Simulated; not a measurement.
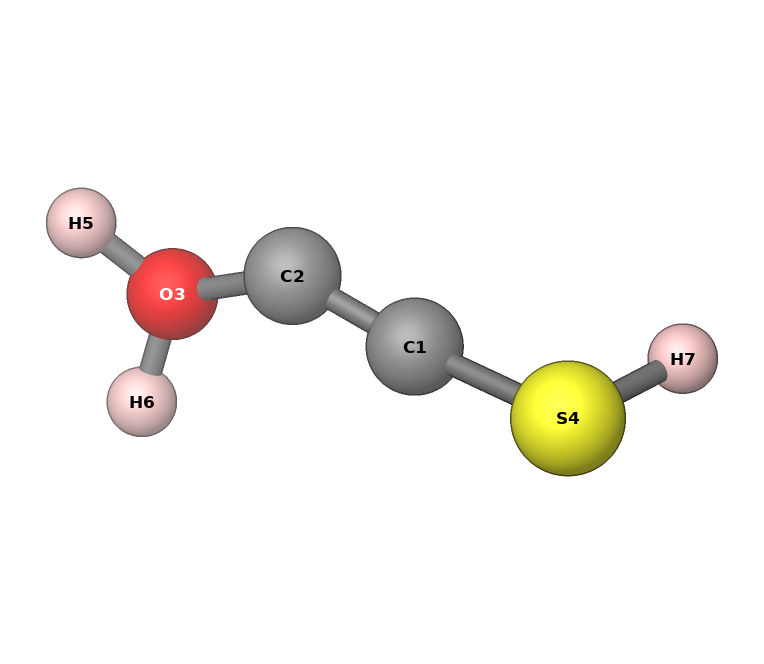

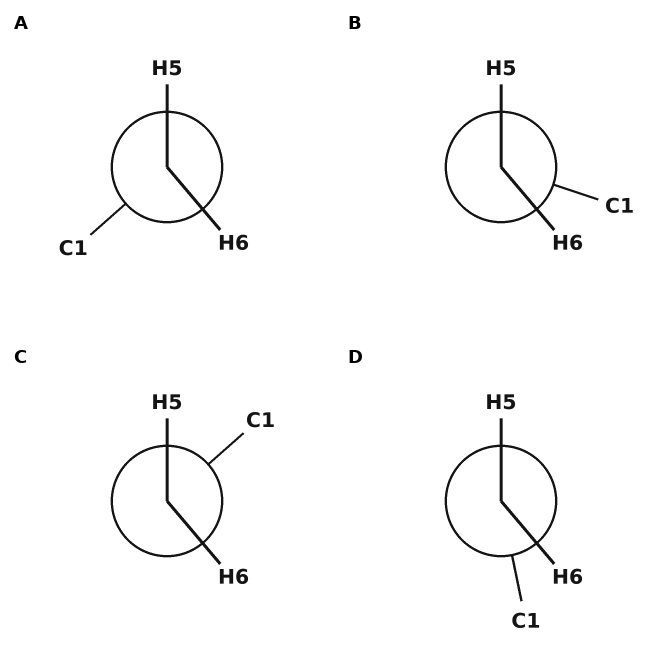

Distant atoms are faded towards the background colour. Bonds that would overlap in a projection are set slightly apart. The species has charge +1 and is a spin singlet. The geometry was computed by an optimisation with PBE-D4/def2-SVP. No frequency run is at hand to confirm it as a minimum.

Q: Which Newman projection shows the view along O3–C2, with O3 in front?

A: D. The torsion angle H5–O3–C2–C1 is 168°, antiperiplanar (anti).

Time and hardware: the run behind this (7 atoms in its input) took 20 s of wall time on 2 threads of Intel Xeon Platinum 8488C. The host was shared, so the time is rough. The program was a development build.
